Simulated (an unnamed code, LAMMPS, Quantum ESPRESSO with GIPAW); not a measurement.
# NMR parameters of a model of amorphous fluorine-doped silica, Si15F4O28, part 3 of 3

LAMMPS, the unnamed code and Quantum ESPRESSO with GIPAW; PBE.

So far. Step 3 (Electric field gradients): The largest coupling is 7.9 MHz, on O21 (bridging Si-O-Si).

**5. Magnetic response**

Level of this step: DFT, PBE, plane-wave PAW (pslibrary 1.0.0 recipes), scalar-relativistic, GIPAW shieldings (Quantum ESPRESSO with GIPAW).

Linear response to a magnetic field of long wavelength gives the induced current, and from it the shielding tensor of every atom at once.

nmr.in

```
&inputgipaw
  job = 'nmr'
  prefix = 'x'
  tmp_dir = './tmp/'
  restart_mode = 'from_scratch'
  verbosity = 'low'
  q_gipaw = 0.01
  spline_ps = .true.
  conv_threshold = 1.0d-12
  use_nmr_macroscopic_shape = .false.
  pawproj(1) = .true.
  pawproj(2) = .true.
  pawproj(3) = .true.
/
```

On the command line:

```console
$ mpirun -np 4 gipaw.x -in nmr.in > nmr.out
```

The log of the run:

```text
[banner, memory and clock lines left out]
[a note of our patched build left out]

     Parallelizing q-star over 1 images

     IMPORTANT: XC functional enforced from input :
     Exchange-correlation= PBE
                           (   1   4   3   4   0   0   0)
     Any further DFT definition will be discarded
     Please, verify this is what you really want

     Check: negative core charge=   -0.000003
[...]
alpha_pv=     45.9030 eV

     spline_ps is .false., expect some extrapolation errors

     q-space interpolation up to    60.00 Rydberg

     GIPAW job: nmr
     NMR macroscopic correction: no
[...]
Computing the magnetic susceptibility     isolve=0    ethr=  0.1000E-11
     Starting from scratch
     k-point #    1 of     1      pool #  1

     End of magnetic susceptibility calculation

     f-sum rule (1st term):
          -237.8280          0.0379          0.0313
             0.0385       -237.7704          0.0713
             0.0305          0.0691       -237.7733

     f-sum rule (2nd term):
            -6.3028          0.0017          0.0148
             0.0018         -6.3322         -0.0045
             0.0145         -0.0043         -6.3398

     f-sum rule (should be  -244.1456):
          -244.1308          0.0396          0.0460
             0.0404       -244.1026          0.0668
             0.0450          0.0648       -244.1131

[... susceptibilities left out ...]
     Contributions to the NMR chemical shifts: -------------------------------

     Macroscopic shape contribution in ppm:                    0.00
             0.0000          0.0000          0.0000
             0.0000          0.0000          0.0000
             0.0000          0.0000          0.0000

     Core contribution in ppm:

     Atom  1  Si  pos: (  0.772052  0.244021  0.866959)  core sigma:         837.79
     Atom  2  Si  pos: (  0.287660  0.381752  0.311327)  core sigma:         837.79
     Atom  3  Si  pos: (  0.885353 -0.004573  0.074055)  core sigma:         837.79
     Atom  4  Si  pos: (  0.100425  0.827204  0.125313)  core sigma:         837.79
     Atom  5  Si  pos: (  0.273594  0.929547  0.793163)  core sigma:         837.79
[...]
Atom 15  Si  pos: ( -0.025333  0.907265  0.666646)  core sigma:         837.79
     Atom 16  F   pos: (  0.708598  0.776958  0.337710)  core sigma:         306.42
     Atom 17  F   pos: (  0.484010  0.792726  0.154892)  core sigma:         306.42
     Atom 18  F   pos: (  0.651457  0.044319  0.500605)  core sigma:         306.42
     Atom 19  F   pos: (  0.654009  0.738441  0.630016)  core sigma:         306.42
     Atom 20  O   pos: (  0.359711  0.312563  0.790724)  core sigma:         271.07
     Atom 21  O   pos: (  0.371099  0.292347  0.178303)  core sigma:         271.07
     Atom 22  O   pos: ( -0.027654  0.728505  0.661131)  core sigma:         271.07
     Atom 23  O   pos: (  0.441446  0.558187  0.663459)  core sigma:         271.07
     Atom 24  O   pos: (  0.874512  0.914400  0.804441)  core sigma:         271.07
[...]
Atom 47  O   pos: (  0.792419  0.188466  0.698447)  core sigma:         271.07

     Bare contribution in ppm:

     Atom  1  Si  pos: (  0.772052  0.244021  0.866959)  bare sigma:         -25.17
[...]
Atom  2  Si  pos: (  0.287660  0.381752  0.311327)  bare sigma:         -25.04
[...]
Atom  3  Si  pos: (  0.885353 -0.004573  0.074055)  bare sigma:         -26.12
[...]
Atom  4  Si  pos: (  0.100425  0.827204  0.125313)  bare sigma:         -25.59
[...]
Atom  5  Si  pos: (  0.273594  0.929547  0.793163)  bare sigma:         -25.44
[...]
Atom 15  Si  pos: ( -0.025333  0.907265  0.666646)  bare sigma:         -25.58
[...]
Atom 16  F   pos: (  0.708598  0.776958  0.337710)  bare sigma:          90.32
[...]
Atom 23  O   pos: (  0.441446  0.558187  0.663459)  Total sigma:         208.95
[...]
O      23    anisotropy:     80.16    eta:    0.1741
[...]
Atom 24  O   pos: (  0.874512  0.914400  0.804441)  Total sigma:         193.22
[...]
O      24    anisotropy:     68.22    eta:    0.1822
[...]
Atom 25  O   pos: (  0.410736  0.848207  0.716797)  Total sigma:         219.32
[...]
O      25    anisotropy:     85.41    eta:    0.1465
[...]
Atom 26  O   pos: (  0.433573  0.756751  0.445429)  Total sigma:         204.85
[...]
O      26    anisotropy:     55.87    eta:    0.5685
[...]
Atom 27  O   pos: (  0.841260  0.409528  0.876065)  Total sigma:         207.19
[...]
O      27    anisotropy:     56.66    eta:    0.4629
[...]
Atom 28  O   pos: (  0.938670  0.457320  0.509214)  Total sigma:         201.94
[...]
O      28    anisotropy:     69.87    eta:    0.1170
[...]
Atom 29  O   pos: (  0.167264  0.657685  0.476013)  Total sigma:         185.56
[...]
O      29    anisotropy:     71.23    eta:    0.2974
[...]
Atom 30  O   pos: (  0.876104  0.172091  0.058338)  Total sigma:         200.72
[...]
O      30    anisotropy:     53.68    eta:    0.3718
[...]
Atom 31  O   pos: (  0.195503  0.811502  0.900821)  Total sigma:         197.13
[...]
O      31    anisotropy:     75.00    eta:    0.1116
[...]
Atom 32  O   pos: (  0.606418  0.263405  0.000951)  Total sigma:         213.47
[...]
O      32    anisotropy:    103.22    eta:    0.1153
[...]
Atom 33  O   pos: ( -0.002948  0.972435  0.149115)  Total sigma:         198.04
[...]
O      33    anisotropy:     64.48    eta:    0.3752
[...]
Atom 34  O   pos: (  0.731408 -0.062566  0.142766)  Total sigma:         212.19
[...]
O      34    anisotropy:     71.42    eta:    0.3556
[...]
Atom 35  O   pos: (  0.849978  0.441953  0.240516)  Total sigma:         204.14
[...]
O      35    anisotropy:     76.19    eta:    0.1992
[...]
Atom 36  O   pos: (  1.005992  0.650663  0.105700)  Total sigma:         211.24
[...]
O      36    anisotropy:     81.67    eta:    0.1608
[...]
Atom 37  O   pos: (  0.325465  0.551420  0.266447)  Total sigma:         194.57
[...]
O      37    anisotropy:     71.15    eta:    0.2960
[...]
Atom 38  O   pos: (  0.142599  0.972889  0.677254)  Total sigma:         197.08
[...]
O      38    anisotropy:     69.61    eta:    0.3270
[...]
Atom 39  O   pos: (  0.363309  0.054192  0.908343)  Total sigma:         217.18
[...]
O      39    anisotropy:     92.97    eta:    0.0541
[...]
Atom 40  O   pos: (  0.718190  0.655060  0.084756)  Total sigma:         210.85
[...]
O      40    anisotropy:     78.18    eta:    0.2652
[...]
Atom 41  O   pos: (  0.919890 -0.041782  0.557463)  Total sigma:         212.59
[...]
O      41    anisotropy:     71.02    eta:    0.1772
[...]
Atom 42  O   pos: (  0.110936  0.349429  0.305682)  Total sigma:         203.45
[...]
O      42    anisotropy:     87.05    eta:    0.1482
[...]
Atom 43  O   pos: (  0.333471  0.353703  0.487122)  Total sigma:         200.04
[...]
O      43    anisotropy:     80.59    eta:    0.4049
[...]
Atom 44  O   pos: (  0.158940  0.486122  0.697926)  Total sigma:         193.29
[...]
O      44    anisotropy:     62.34    eta:    0.4734
[...]
Atom 45  O   pos: (  0.867848  0.201041  0.410360)  Total sigma:         218.26
[...]
O      45    anisotropy:     76.51    eta:    0.1329
[...]
Atom 46  O   pos: (  0.212526  0.827763  0.262178)  Total sigma:         208.00
[...]
O      46    anisotropy:     73.50    eta:    0.1613
[...]
Atom 47  O   pos: (  0.792419  0.188466  0.698447)  Total sigma:         218.61
[...]
O      47    anisotropy:     86.08    eta:    0.0178
[...]
```

This build of gipaw.x prints that it isn't audited and that its numbers are no references by themselves.

The f-sum rule, a check on cutoff and mesh, is missed by at most 0.043 electrons on its diagonal, or 9.1e-4 an atom. Its off-diagonal terms don't vanish on a single k-point.

**6. Sites, surroundings and shifts**

A spectrum shows classes of sites and no single atoms, so each atom is labelled by its neighbours.

Reference lines, from the same functional and files: 17O: δ = (263.5 − σ) / 1.182, zero at liquid water, fitted to 7 measured sites in Al2O3, Li2SO4·H2O, MgO, Na2Si2O5 and SiO2, with a scatter of 5.0 ppm (standard error over the points kept). Those crystals were relaxed in atoms and cell by the unnamed code on the PAW set used for this model (soft_1). The σ that goes into the line is σ_iso plus the shape term of a spherical sample, 6.6 ppm here. No line is used for 19F: its fit to 4 measured sites scatters by 11 ppm, over our bar.

The shieldings hold no macroscopic shape term. Neighbours count within bond cut-offs, each next neighbour once, also across a shared edge; Qn counts bridges to any network cation, and angles are those at anions between two network cations; modifiers count anions within a fixed reach (Li 2.6, Na and Ca 3.0, Sr 3.2, Ba 3.4, K 3.45 Å to O), and bonds to H stay out of an anion's mean; (×n) marks like atoms. Qn is a tetrahedron with n bridging anions; a number in brackets is a coordination number. C_Q is for 17O.

```tsv
atom	surroundings	further	mean bond (Å)	bridge angle (°)	σ_iso (ppm)	span (ppm)	δ_iso (ppm)	C_Q (MHz)	η_Q
Si1	Q4	O4; next 4 Si	1.640	148	436.8	19.3	-	-	-
Si2	Q4	O4; next 4 Si	1.653	146	435.5	21.8	-	-	-
Si3	Q4	O4; next 4 Si	1.623	135	422.9	38.1	-	-	-
Si4	Q4	O4; next 4 Si	1.630	141	430.5	22.4	-	-	-
Si5	Q4	O4; next 4 Si	1.626	146	435.4	25.5	-	-	-
Si6	Q2	F2O2; next 2 Si	1.598	134	421.0	17.5	-	-	-
Si7	Q3	FO3; next 3 Si	1.612	143	430.9	15.4	-	-	-
Si8	Q4	O4; next 4 Si	1.643	163	453.1	18.1	-	-	-
Si9	Q4	O4; next 4 Si	1.634	142	430.7	15.7	-	-	-
Si10	Q4	O4; next 4 Si	1.619	143	429.3	64.3	-	-	-
Si11	Q4	O4; next 4 Si	1.632	144	434.7	26.9	-	-	-
Si12	Q4	O4; next 4 Si	1.648	147	436.7	21.0	-	-	-
Si13	Q4	O4; next 4 Si	1.619	140	427.0	66.0	-	-	-
Si14	Q3	FO3; next 3 Si	1.621	150	434.2	21.6	-	-	-
Si15	Q4	O4; next 4 Si	1.634	139	428.2	27.3	-	-	-
F16	non-bridging Si-F	-	1.584	-	281.8	-	-	-	-
F17	non-bridging Si-F	-	1.584	-	289.5	-	-	-	-
F18	non-bridging Si-F	-	1.593	-	300.3	-	-	-	-
F19	non-bridging Si-F	-	1.582	-	301.3	-	-	-	-
O20	bridging Si-O-Si	-	1.635	169	217.3	-	33.5	-7.48	0.10
O21	bridging Si-O-Si	-	1.655	160	223.4	-	28.3	-7.88	0.20
O22	bridging Si-O-Si	-	1.626	143	208.3	-	41.1	-6.55	0.05
O23	bridging Si-O-Si	-	1.629	147	209.0	-	40.5	-6.34	0.21
O24	bridging Si-O-Si	-	1.613	150	193.2	-	53.8	-5.89	0.24
O25	bridging Si-O-Si	-	1.615	153	219.3	-	31.8	-6.36	0.15
O26	bridging Si-O-Si	-	1.626	129	204.9	-	44.0	-5.79	0.35
O27	bridging Si-O-Si	-	1.639	129	207.2	-	42.0	-6.07	0.38
O28	bridging Si-O-Si	-	1.622	133	201.9	-	46.5	-5.58	0.47
O29	bridging Si-O-Si	-	1.606	171	185.6	-	60.3	-5.87	0.10
O30	bridging Si-O-Si	-	1.635	130	200.7	-	47.5	-5.80	0.47
O31	bridging Si-O-Si	-	1.620	143	197.1	-	50.5	-5.89	0.33
O32	bridging Si-O-Si	-	1.640	165	213.5	-	36.7	-7.33	0.12
O33	bridging Si-O-Si	-	1.638	130	198.0	-	49.8	-5.72	0.29
O34	bridging Si-O-Si	-	1.621	132	212.2	-	37.8	-5.46	0.39
O35	bridging Si-O-Si	-	1.629	145	204.1	-	44.6	-6.33	0.29
O36	bridging Si-O-Si	-	1.641	157	211.2	-	38.6	-6.91	0.04
O37	bridging Si-O-Si	-	1.635	128	194.6	-	52.7	-5.54	0.25
O38	bridging Si-O-Si	-	1.648	129	197.1	-	50.6	-5.81	0.14
O39	bridging Si-O-Si	-	1.624	158	217.2	-	33.6	-6.86	0.04
O40	bridging Si-O-Si	-	1.623	136	210.9	-	38.9	-5.69	0.24
O41	bridging Si-O-Si	-	1.633	136	212.6	-	37.5	-6.41	0.28
O42	bridging Si-O-Si	-	1.641	150	203.5	-	45.2	-6.77	0.17
O43	bridging Si-O-Si	-	1.679	144	200.0	-	48.1	-7.55	0.25
O44	bridging Si-O-Si	-	1.644	126	193.3	-	53.8	-5.83	0.35
O45	bridging Si-O-Si	-	1.628	146	218.3	-	32.7	-6.57	0.16
O46	bridging Si-O-Si	-	1.615	134	208.0	-	41.3	-5.70	0.56
O47	bridging Si-O-Si	-	1.631	168	218.6	-	32.4	-7.11	0.03
```

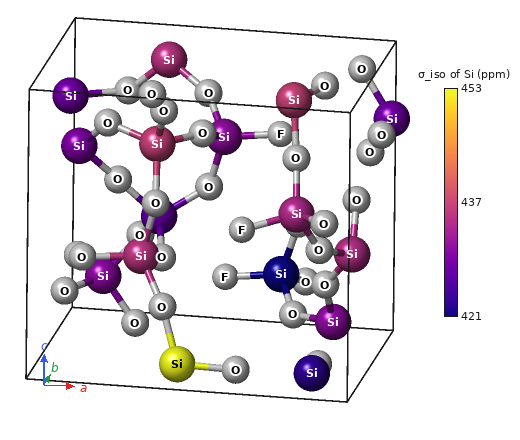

The Si atoms coloured by σ_iso. Bonds to atoms that aren't drawn are left out. Some periodic images of atoms are drawn too.

Gathered by surroundings (P_Q = |C_Q| (1 + η²/3)^½):

```tsv
nucleus	surroundings	atoms	scale	mean (ppm)	range (ppm)	mean P_Q (MHz)
29Si	Q2	1	σ_iso	421.0	-	-
29Si	Q3	2	σ_iso	432.6	430.9 to 434.2	-
29Si	Q4	12	σ_iso	433.4	422.9 to 453.1	-
19F	non-bridging Si-F	4	σ_iso	293.2	281.8 to 301.3	-
17O	bridging Si-O-Si	28	δ_iso	42.6	28.3 to 60.3	6.40
```

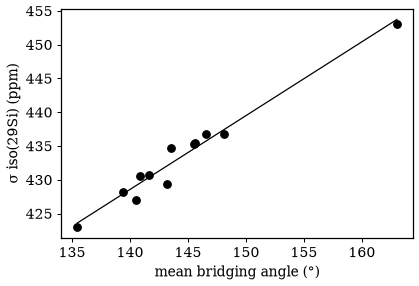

σ_iso of the Q4 sites against their mean bridging angle, with a straight-line fit.

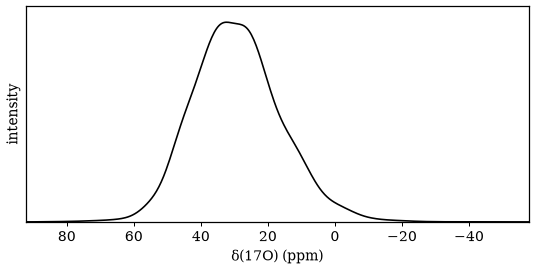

Simulated spectrum: 17O fast MAS, 23.5 T (135.7 MHz), central transition to second order, lines broadened by 8 ppm; rigid lattice, with dipolar and J couplings and satellite transitions left out. Well-separated maxima, weaker and overlapping ones left out (ppm: height): 32.5: 1.00.

**7. Results**

```json
{"non-bridging anions per network cation": "0.27", "29Si in Q2": "1 atom, mean σ_iso 421.0 ppm", "29Si in Q3": "2 atoms, mean σ_iso 432.6 ppm", "29Si in Q4": "12 atoms, mean σ_iso 433.4 ppm", "19F, non-bridging Si-F": "4 atoms, mean σ_iso 293.2 ppm", "17O, bridging Si-O-Si": "28 atoms, mean δ_iso 42.6 ppm, mean P_Q 6.40 MHz"}
```

The 47 atoms fall into 5 classes of surroundings; 29Si covers σ_iso 421.0 to 453.1 ppm over Q2, Q3 and Q4. The mean 29Si shift (read from the shieldings) (their first shells also differ in F and O) doesn't fall clearly at every step from Q2 to Q4 here (-11.6 and -0.9 ppm per bridge), as the usual order would have it. Over the 12 sites of class Q4, σ_iso rises with the mean bridging angle, by 1.1 ppm for each degree (correlation +0.98). The cell grew by 12.0 % in volume. The shares of structural units belong to this one small cell, cooled at 10 K/ps, and are not those of a real glass. In tests on four oxide crystals this set-up gave field gradients 4 to 9 % above those of a second PAW code at oxygen, and 6 % below at Al in corundum. The response used a single k-point, (¼, ¼, ¼). In tests on three oxide cells of about 25 atoms that left errors of 1 to 3.5 ppm on Si and Al, under 1 ppm on B, Li and H and 5 to 12 ppm on O (r.m.s., against a shifted 2×2×2 mesh); other nuclei were not tested. Spans missed by up to 10 ppm on Si and Al and by tens of ppm on O, so none are given for anions.

[Banner, clock, file and message-heading lines were taken out of the pw.x and gipaw.x logs.]

[Logs are printed without paths, hosts, clocks, repeated set-up lines and the standing remarks that a program may print on its own settings, such as how far it seeks lower states.]

[Hosts, paths, dates, database ids (printed as entryN), source tags and the programs' standing remarks are cut or masked in the printed files.]

[Where a shifted k mesh is named, it is that of the shielding runs; field gradients and relaxations by the unnamed code can have run on the unshifted mesh.]

[This study's Quantum ESPRESSO runs used a patched development version (8.0dev).]
